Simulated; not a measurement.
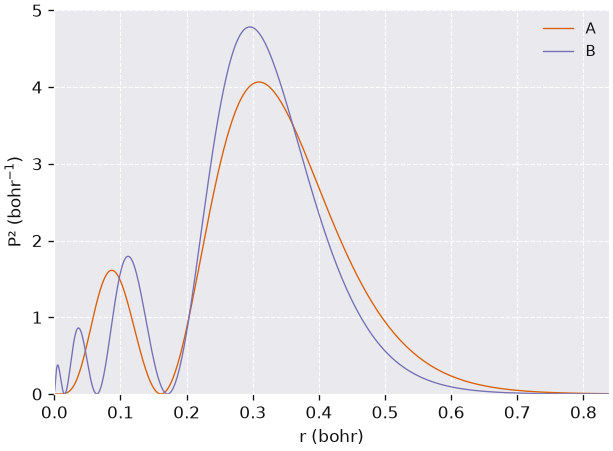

System: the uranium ion U⁴⁴⁺, configuration [Kr] 4d10 4f2 (high spin). Theory: scalar-relativistic Kohn-Sham, SCAN, spin-polarised, spherical densities, finite nucleus (computed with the in-house radial solver).

The plot shows the radial probability densities P² of 4s up and 4d up.

Which curve belongs to which orbital?

Answer. A is 4d up; B is 4s up. 4s up: outer maximum at 0.296 bohr, ⟨r⟩ = 0.304 bohr, 3 nodes, eigenvalue −3143 eV; 4d up: outer maximum at 0.309 bohr, ⟨r⟩ = 0.323 bohr, 1 node, eigenvalue −2431 eV.

The run behind this took 0.17 s (wall time) on one thread (processor not recorded).
